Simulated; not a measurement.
# Ag(111) / 3 × (3 Ir(111), 3 Ag(111)) / Ag(111): do interface resistances add?, part 2 of 2

Aim: resistance against the number of bilayers, first Ag(111) / 3 × (3 Ir(111), 3 Ag(111)) / Ag(111).

unnamed code; plane-wave DFT, PBE, PAW files; ballistic transport by layer matching (Landauer), zero bias; PAW set soft_1 (the session's first sound run).

So far. Step 2 (With 3 films): The lead's potential steps by 7.1 meV from period to period, small in itself. The program estimates the junction's conductance to 10 % from the k-mesh, 2.9 % from the leads' distance from neutral and 7.3 % from their steps. Step 3 (With 4 films, bilayers 4): The conductance of the junction is 5.1e14 S/m², 1.4 % under the 5.2e14 S/m² of the last finished run, within the error estimates, leads' steps apart, of 10 and 10 %.

## 4. With 5 films, bilayers 5

The stack now holds 5 films; the k-mesh follows the cell, and the energies span -0.27 to 0.27 eV.

System of this step: Ag(111) / 5 × (3 Ir(111), 3 Ag(111)) / Ag(111). The cell holds 36 atoms: 21 Ag and 15 Ir. Its edges and angles: a = 2.889 Å, b = 2.889 Å, c = 78.898 Å, α = 90.0°, β = 90.0°, γ = 120.0°. It derives from Ag and Ir. Regions: lead, 9 atoms (9 Ag); films, 27 atoms (15 Ir and 12 Ag). The structure is stacked along c, and the current runs across the ab planes.

input.yaml reads:

```yaml
crystal:
  lattice:
    - [2.8893797293, 0.0, 0.0]
    - [-1.4446898646, 2.5022762467, 0.0]
    - [0.0, 0.0, 78.897500819]
  atoms:
    - { symbol: Ag, position: [0.0, 0.0, 0.0149508454] }
    - { symbol: Ag, position: [0.3333333333, 0.6666666667, 0.0448525361] }
    - { symbol: Ag, position: [0.6666666667, 0.3333333333, 0.0747542269] }
    - { symbol: Ag, position: [0.0, 0.0, 0.1046559176] }
    - { symbol: Ir, position: [0.3333333333, 0.6666666667, 0.1320089128] }
    - { symbol: Ir, position: [0.6666666667, 0.3333333333, 0.1568132124] }
    - { symbol: Ir, position: [0.0, 0.0, 0.181617512] }
    - { symbol: Ag, position: [0.3333333333, 0.6666666667, 0.2089705072] }
    - { symbol: Ag, position: [0.6666666667, 0.3333333333, 0.238872198] }
    - { symbol: Ag, position: [0.0, 0.0, 0.2687738887] }
    - { symbol: Ir, position: [0.3333333333, 0.6666666667, 0.2961268839] }
    - { symbol: Ir, position: [0.6666666667, 0.3333333333, 0.3209311835] }
    - { symbol: Ir, position: [0.0, 0.0, 0.3457354831] }
    - { symbol: Ag, position: [0.3333333333, 0.6666666667, 0.3730884783] }
    - { symbol: Ag, position: [0.6666666667, 0.3333333333, 0.4029901691] }
    - { symbol: Ag, position: [0.0, 0.0, 0.4328918598] }
    - { symbol: Ir, position: [0.3333333333, 0.6666666667, 0.460244855] }
    - { symbol: Ir, position: [0.6666666667, 0.3333333333, 0.4850491546] }
    - { symbol: Ir, position: [0.0, 0.0, 0.5098534543] }
    - { symbol: Ag, position: [0.3333333333, 0.6666666667, 0.5372064494] }
    - { symbol: Ag, position: [0.6666666667, 0.3333333333, 0.5671081402] }
    - { symbol: Ag, position: [0.0, 0.0, 0.5970098309] }
    - { symbol: Ir, position: [0.3333333333, 0.6666666667, 0.6243628261] }
    - { symbol: Ir, position: [0.6666666667, 0.3333333333, 0.6491671257] }
    - { symbol: Ir, position: [0.0, 0.0, 0.6739714254] }
    - { symbol: Ag, position: [0.3333333333, 0.6666666667, 0.7013244205] }
    - { symbol: Ag, position: [0.6666666667, 0.3333333333, 0.7312261113] }
    - { symbol: Ag, position: [0.0, 0.0, 0.761127802] }
    - { symbol: Ir, position: [0.3333333333, 0.6666666667, 0.7884807972] }
    - { symbol: Ir, position: [0.6666666667, 0.3333333333, 0.8132850968] }
    - { symbol: Ir, position: [0.0, 0.0, 0.8380893965] }
    - { symbol: Ag, position: [0.3333333333, 0.6666666667, 0.8654423917] }
    - { symbol: Ag, position: [0.6666666667, 0.3333333333, 0.8953440824] }
    - { symbol: Ag, position: [0.0, 0.0, 0.9252457731] }
    - { symbol: Ag, position: [0.3333333333, 0.6666666667, 0.9551474639] }
    - { symbol: Ag, position: [0.6666666667, 0.3333333333, 0.9850491546] }
kpoints:
  mp_grid: { grid: [15, 15, 1] }
hamiltonian:
  xc: pbe
  pseudopotentials: { kind: paw, paw: { folder: soft_1 } }
scf:
  occupations: { method: fermi_dirac, width: 0.1 }
output:
  transmission:
    leads: [[0, 1]]
    kmesh: [28, 28]
    e_range: [-0.27, 0.27]
    de: 0.036
  write_potential: true
  write_density: true
  volumetric_format: npy
```

Run with:

```console
$ dft run input.yaml --threads 4 --pin off --max-ram 8192MiB --backend cpu --events-out ev --progress --plain --runs-dir out
```

Numbers of over 12 decimals in the logs are rounded to 6 here.

Log:

```text
[...]
Crystal: 36 atoms, lattice volume = 570.431 Å³
Basis set: ecut = 420 eV, 11123 PW (Γ)
Bands: 393, of which v1, the nominal top of the filled ones, is band 327 counted from 1 (326 counted from 0)
Symmetry: 12 space group operations
[...]
k-points: 27 of 225
[...]
--- Transmission ---
  basis      : 61 plane waves across, 117 finite elements along
  points     : 80, standing for a mesh of 28 x 28
[...]
filled         : 33.2 meV over the level at which it is neutral
    channels       : 7.844388e-1 a spin
[...]
slowest decay  : 0.0465 /Å at (0.0714, 0.0000)
  junction   : crystal 0 to crystal 0, -0.70 to 75.84 Å
    transmission   : 4.565133e-1 a spin
[...]
resistance     : 7.8977e-4 Ω µm² beyond half of each lead's own
[key lines of the parts left out:]
SCF converged after 13 iterations
Free energy (F): -338446.878118 eV
Fermi energy:    20.308632 eV
```

Run time: 3.4 min. Hardware: 4 threads of Intel Xeon Platinum 8375C at 2.90GHz (Ice Lake), shared host; peak memory 6.4 GiB; 13 min of CPU time.

This step gave:

| Property | Result |
| --- | --- |
| free energy | -338446.8781 eV |
| energy at zero smearing | -338446.4343 eV |
| Fermi energy | 20.31 eV |
| lead conductance per cell | 0.7872 G₀ |
| conductance of the junction | 5.06e14 S/m² |
| junction conductance per cell | 0.4724 G₀ |
| estimated errors of the junction's conductance | 0.6, 1.8, 11.1, 9.5, 3.5 % (energy step, band edges, k-mesh, leads' steps, distance from neutral) |
| area resistance that the stack adds (contact term taken off, spin by spin) | 0.7898 fΩ m² |

Per spin. Table of transmission, zone mean by energy, zero at the Fermi level:

```csv
energy (eV),"transmission, zone mean"
-0.270,0.426
-0.234,0.457
-0.198,0.456
-0.162,0.476
-0.126,0.494
-0.090,0.494
-0.054,0.513
-0.018,0.498
0.018,0.457
0.054,0.419
0.090,0.387
0.126,0.435
0.162,0.452
0.198,0.456
0.234,0.447
0.270,0.424
```

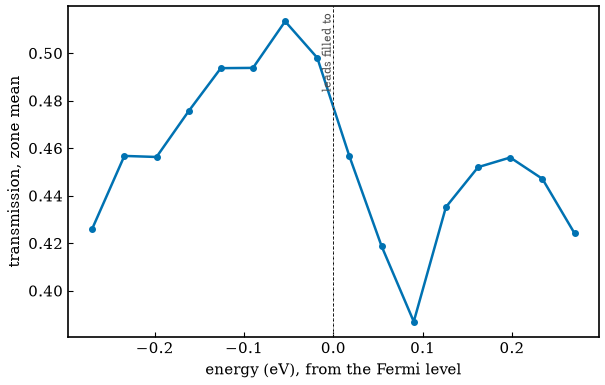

Transmission, zone mean against energy.

The conductance of the junction is 5.1e14 S/m², 1.2 % under the 5.1e14 S/m² of the last finished run, within the error estimates, leads' steps apart, of 10 and 11 %.

## 5. Cost and result by level

Times are for 4 threads of Intel Xeon Platinum 8375C at 2.90GHz (Ice Lake), shared host. The series side by side:

```csv
no.,bilayers,"area resistance that the stack adds (contact term taken off, spin by spin) (fΩ m²)",conductance of the junction (S/m²),time,memory (GiB)
1,3,0.7386,5.20e14,2.6 min,3.1
2,4,0.7652,5.13e14,2.5 min,4.6
3,5,0.7898,5.06e14,3.4 min,6.4
```

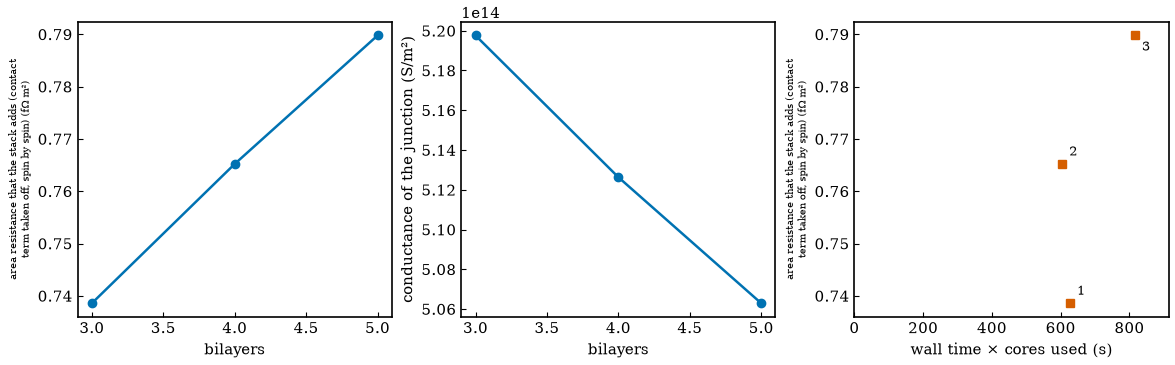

The series as plots; the last panel sets the first result against cost, with the runs numbered as in the table.

## 6. With 4 films

This step: plane-wave DFT, PBE, PAW files; ballistic transport by layer matching (Landauer), zero bias; changed: output.transmission.temperature = 150.0; PAW set soft_1.

System of this step: Ag(111) / 4 × (3 Ir(111), 3 Ag(111)) / Ag(111). The cell holds 30 atoms: 18 Ag and 12 Ir. Cell: a = 2.889 Å, b = 2.889 Å, c = 65.949 Å, α = 90.0°, β = 90.0°, γ = 120.0°. It derives from Ag and Ir. Regions: lead, 9 atoms (9 Ag); films, 21 atoms (12 Ir and 9 Ag). The structure is stacked along c, and the current runs across the ab planes.

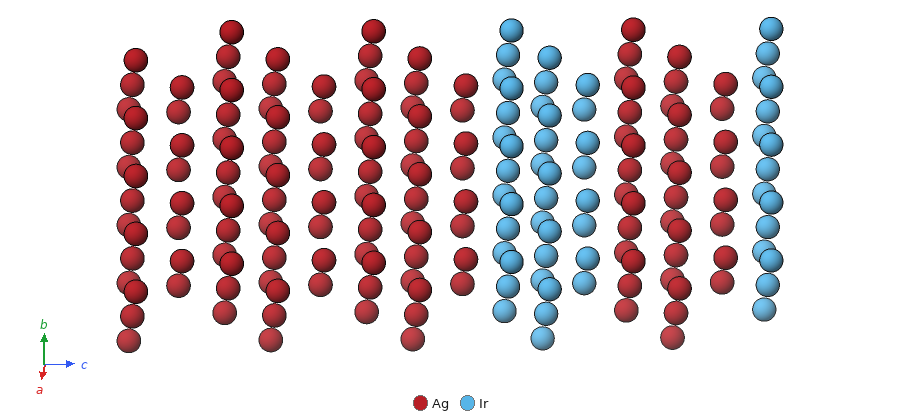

The cell of this step (silver red, iridium blue). Drawn is a stretch of 32 Å of the 66 Å that the cell measures along c, seen along the normal of the bc plane, with neighbouring cells across it.

input.yaml reads:

```yaml
crystal:
  lattice:
    - [2.8893797293, 0.0, 0.0]
    - [-1.4446898646, 2.5022762467, 0.0]
    - [0.0, 0.0, 65.9490030591]
  atoms:
    - { symbol: Ag, position: [0.0, 0.0, 0.0178863103] }
    - { symbol: Ag, position: [0.3333333333, 0.6666666667, 0.053658931] }
    - { symbol: Ag, position: [0.6666666667, 0.3333333333, 0.0894315517] }
    - { symbol: Ag, position: [0.0, 0.0, 0.1252041723] }
    - { symbol: Ir, position: [0.3333333333, 0.6666666667, 0.1579276838] }
    - { symbol: Ir, position: [0.6666666667, 0.3333333333, 0.1876020862] }
    - { symbol: Ir, position: [0.0, 0.0, 0.2172764885] }
    - { symbol: Ag, position: [0.3333333333, 0.6666666667, 0.25] }
    - { symbol: Ag, position: [0.6666666667, 0.3333333333, 0.2857726207] }
    - { symbol: Ag, position: [0.0, 0.0, 0.3215452413] }
    - { symbol: Ir, position: [0.3333333333, 0.6666666667, 0.3542687528] }
    - { symbol: Ir, position: [0.6666666667, 0.3333333333, 0.3839431552] }
    - { symbol: Ir, position: [0.0, 0.0, 0.4136175575] }
    - { symbol: Ag, position: [0.3333333333, 0.6666666667, 0.446341069] }
    - { symbol: Ag, position: [0.6666666667, 0.3333333333, 0.4821136897] }
    - { symbol: Ag, position: [0.0, 0.0, 0.5178863103] }
    - { symbol: Ir, position: [0.3333333333, 0.6666666667, 0.5506098218] }
    - { symbol: Ir, position: [0.6666666667, 0.3333333333, 0.5802842242] }
    - { symbol: Ir, position: [0.0, 0.0, 0.6099586265] }
    - { symbol: Ag, position: [0.3333333333, 0.6666666667, 0.642682138] }
    - { symbol: Ag, position: [0.6666666667, 0.3333333333, 0.6784547587] }
    - { symbol: Ag, position: [0.0, 0.0, 0.7142273793] }
    - { symbol: Ir, position: [0.3333333333, 0.6666666667, 0.7469508908] }
    - { symbol: Ir, position: [0.6666666667, 0.3333333333, 0.7766252932] }
    - { symbol: Ir, position: [0.0, 0.0, 0.8062996955] }
    - { symbol: Ag, position: [0.3333333333, 0.6666666667, 0.839023207] }
    - { symbol: Ag, position: [0.6666666667, 0.3333333333, 0.8747958277] }
    - { symbol: Ag, position: [0.0, 0.0, 0.9105684483] }
    - { symbol: Ag, position: [0.3333333333, 0.6666666667, 0.946341069] }
    - { symbol: Ag, position: [0.6666666667, 0.3333333333, 0.9821136897] }
kpoints:
  mp_grid: { grid: [15, 15, 1] }
hamiltonian:
  xc: pbe
  pseudopotentials: { kind: paw, paw: { folder: soft_1 } }
scf:
  occupations: { method: fermi_dirac, width: 0.1 }
output:
  transmission:
    leads: [[0, 1]]
    kmesh: [28, 28]
    e_range: [-0.27, 0.27]
    de: 0.036
    temperature: 150.0
  write_potential: true
  write_density: true
  volumetric_format: npy
```

Log:

```text
[...]
Crystal: 30 atoms, lattice volume = 476.813 Å³
Basis set: ecut = 420 eV, 9305 PW (Γ)
Bands: 328, of which v1, the nominal top of the filled ones, is band 273 counted from 1 (272 counted from 0)
Symmetry: 12 space group operations
[...]
k-points: 27 of 225
[...]
SCF iter   1: F=—  HF=-279871.697976 eV  |F-HF|=—  |Δ(HF+E_count)|=         —  Δρ=6.08e-2  dr2=9.31e1  ethr=3.10e-3  ⟨swp⟩=4.4  Hψ=26389  notcnv=0  defer=361
[...]
SCF iter  13: F=-279866.232549 eV  HF=-279866.232549 eV  |F-HF|=9.30e-8  |Δ(HF+E_count)|=   2.44e-8  Δρ=8.69e-7  dr2=9.41e-8  ethr=1.83e-11  ⟨swp⟩=8.3  Hψ=31608  notcnv=0
SCF 1 converged in 13 iterations: F = -279866.232549 eV  dr2 = 9.41e-8
[...]
transmission: 784 of 7840 steps passed
transmission: 1568 of 7840 steps passed
[...]
transmission: 7840 of 7840 steps passed
SCF converged after 13 iterations
Free energy (F): -279866.232549 eV
[...]
Internal energy: -279865.514474 eV  (E = F + TS)
E sigma→0 (E₀):  -279865.873511 eV
Entropy (-TS):   -0.718075 eV (-23.936 meV/atom)
Fermi energy:    20.179379 eV
[...]
--- Band table (eV; the first three rows and the last of 27) ---
  k-point 0: bands = [... 269 lower, 18.7778, 18.8082, 19.2273, 19.2273, 19.2304, 19.2304, 19.2339, 19.2339, ... 51 higher]
  k-point 1: bands = [... 269 lower, 18.6186, 18.6873, 19.0454, 19.0478, 19.0505, 19.0526, 19.0729, 19.1140, ... 51 higher]
  k-point 2: bands = [... 269 lower, 18.3806, 18.6331, 18.7765, 18.9204, 18.9238, 18.9278, 18.9310, 18.9496, ... 51 higher]
  k-point 26: bands = [... 269 lower, 20.5458, 23.2928, 23.2928, 23.3087, 23.4254, 23.4254, 23.4277, 23.4277, ... 51 higher]
--- Transmission ---
  basis      : 61 plane waves across, 98 finite elements along
  points     : 80, standing for a mesh of 28 x 28
[...]
channels       : 7.844388e-1 a spin
    conductance    : none, the energies end too early or step too widely for 150 K: set another output.transmission.e_range or a lower de, or, where they end at an eighth of basis.ecutwfc, a higher one
    slowest decay  : 0.0460 /Å at (0.0714, 0.0000)
  junction   : crystal 0 to crystal 0, -0.70 to 62.89 Å
    transmission   : 4.607191e-1 a spin
[...]
```

Run time: 1.9 min. Hardware: 4 threads; peak memory 4.6 GiB.

This step gave:

```yaml
free_energy: -279866.2325 eV
energy_at_zero_smearing: -279865.8735 eV
fermi_energy: 20.18 eV
```

Per spin. Transmission, zone mean against energy, zero at the Fermi level:

```csv
energy (eV),"transmission, zone mean"
-0.270,0.434
-0.234,0.455
-0.198,0.458
-0.162,0.486
-0.126,0.491
-0.090,0.493
-0.054,0.535
-0.018,0.502
0.018,0.461
0.054,0.427
0.090,0.396
0.126,0.445
0.162,0.457
0.198,0.455
0.234,0.458
0.270,0.416
```

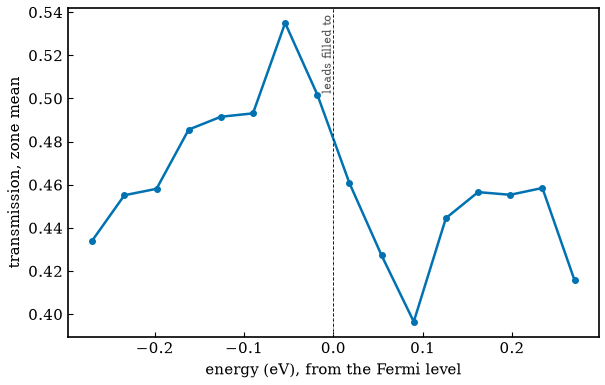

Transmission, zone mean against energy.

With these settings the solved energies don't cover or resolve the Fermi function, so the program prints no conductance.

## 7. What came out

```
area resistance, 3 films : 0.739 fΩ m²
area resistance, 4 films : 0.765 fΩ m²
area resistance, 5 films : 0.790 fΩ m²
```

The stack adds 0.74 fΩ m² with 3 films and 0.79 fΩ m² with 5. From 4 films on no step exceeds the two runs' error estimates together, so further interfaces add little that these runs resolve. Atoms sit on ideal sites and aren't relaxed. Spin-orbit coupling is left out, which matters for Ir. The program's error estimate for the conductance, leads' steps apart, is near 11 %. Ir(111) is stretched by 6.4 % in plane to fit Ag(111), at its own atomic volume.

[Logs are printed without paths, hosts, clocks, repeated set-up lines and the standing remarks that a program may print on its own settings, such as how far it seeks lower states.]

[Hosts, paths, dates, database ids (printed as entryN), source tags and the programs' standing remarks are cut or masked in the printed files.]
